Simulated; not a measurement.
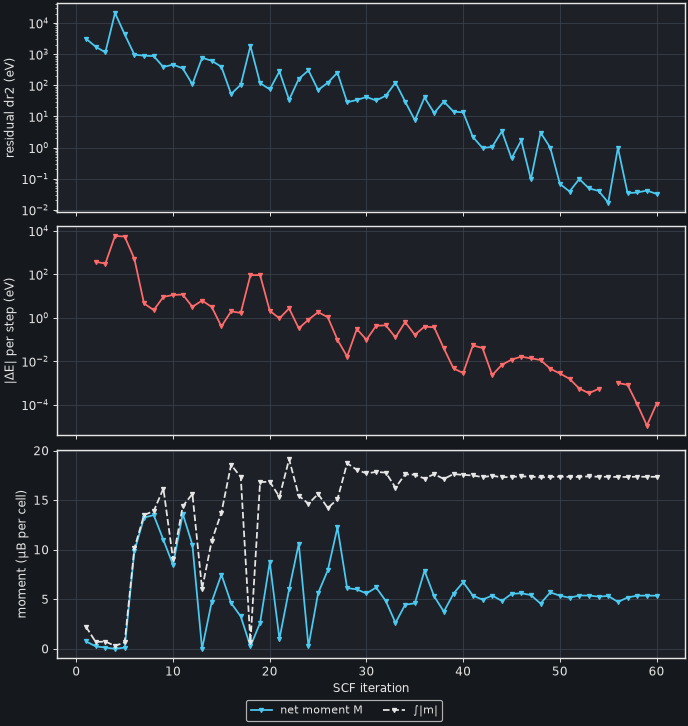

The plot shows the SCF iterations of a calculation: density residual dr2, step-to-step change of the Harris–Foulkes energy, magnetic moments. Energy differences below 3 × 10⁻⁶ eV aren't drawn. dr2 is the charge part; the magnetisation has a residual of its own.

Program: an electronic-structure code.

```
crystal:
  lattice:
    - [0.0616, 4.316577, -0.079608]
    - [8.314989, -2.040058, 0.004912]
    - [-1.704211, 2.283191, -8.116261]
  atoms:
    - { symbol: Pt, position: [0.997563, 0.710146, 0.68304] }
    - { symbol: Pt, position: [0.949473, 0.276382, 0.329024] }
    - { symbol: Sb, position: [0.152701, 0.307486, 0.972623] }
    - { symbol: Sb, position: [0.884842, 0.671565, 0.040674] }
    - { symbol: Pt, position: [0.318058, 0.581005, 0.870842] }
    - { symbol: Pt, position: [0.625517, 0.380082, 0.142527] }
    - { symbol: Sm, position: [0.24231, 0.6864, 0.29219], spin: 5.0 }
    - { symbol: Sm, position: [0.857488, 0.387135, 0.712789], spin: 5.0 }
    - { symbol: Pt, position: [0.503278, 0.490859, 0.496826] }
    - { symbol: Sm, position: [0.525214, 0.011598, 0.003685], spin: -5.0 }
    - { symbol: Sb, position: [0.325499, 0.15322, 0.41691] }
    - { symbol: Sb, position: [0.654949, 0.865503, 0.595109] }
    - { symbol: Pt, position: [0.195965, 0.077047, 0.70218] }
    - { symbol: Pt, position: [0.847282, 0.920831, 0.278791] }
magnetization:
  spin_polarized: true
hamiltonian:
  xc: lda
  pseudopotentials: { kind: paw }
basis:
  ecutwfc: 420
kpoints:
  mp_grid: { grid: [4, 2, 2] }
scf:
  occupations: { method: fermi_dirac, width: 0.0005 }
  lower_state_search: "off"
  algorithm: density_mixing
  max_iter: 60
  mixing: {}
output:
  forces: true
  stress: true
```

Run as:
```bash
dft run input.yaml --threads 2 --pin off --max-ram 5120MiB --backend cpu --events-out ev --progress --plain --runs-dir out
```

Question: Did the calculation converge?

Answer: It did not converge: it stopped after 60 iterations. The residual first shoots up to about 2.1 × 10⁴ at step 4. It then comes down slowly and unevenly, and has reached only 0.03 when the run stops. The program keeps the magnetisation out of the quasi-Newton mixer until iteration 17 and then restarts the mixer with it.

Question: Read the residual at the first and at the last step drawn.

Answer: It starts near 3 × 10³ and ends near 0.03 eV.

Question: What happens to the magnetisation?

Answer: The net moment doesn't settle. Over the last points it still swings between 4.7 and 5.4 μB per cell.

Time and hardware: the run behind this (14 atoms in its input) lasted 5.9 min of wall time on 2 threads of Arm Neoverse V1, with a peak memory of 1.2 GiB. The host was shared, so the time is rough. The program was a development build.
